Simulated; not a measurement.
# FeCo/LiH/FeCo, plane by plane

A film of LiH between FeCo on both sides, with empty space beyond the electrodes. The atoms were relaxed with PBE.

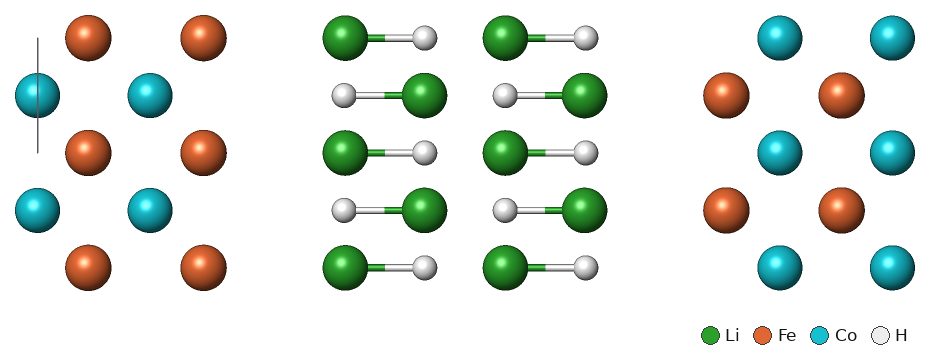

LiH has the rock-salt structure here. Left to right the picture shows four planes of FeCo, four planes that hold Li and H, and four planes of FeCo. From its first to its last plane the LiH film measures 5.94 Å. On both sides the electrode's nearest plane stands 3.49 Å away. To share one net in the plane, the materials are stretched (+) or compressed (−) along the interface: LiH by +0.2 %.

| plane | atoms | distance to the next (Å) |
| --- | --- | --- |
| 1 | 1 Co | 1.26 |
| 2 | 1 Fe | 1.53 |
| 3 | 1 Co | 1.32 |
| 4 | 1 Fe | 3.49 |
| 5 | 1 H and 1 Li | 1.97 |
| 6 | 1 H and 1 Li | 2.00 |
| 7 | 1 H and 1 Li | 1.97 |
| 8 | 1 H and 1 Li | 3.49 |
| 9 | 1 Fe | 1.32 |
| 10 | 1 Co | 1.53 |
| 11 | 1 Fe | 1.26 |
| 12 | 1 Co |  |

Cost of the run (relaxation of atoms, PBE, spin-polarised, LiFeCoH, 16 atoms, k-mesh 8×8×1, cutoff 420 eV): 1.9 min of wall time on 4 threads of Intel Xeon 6975P-C (Granite Rapids), shared host.
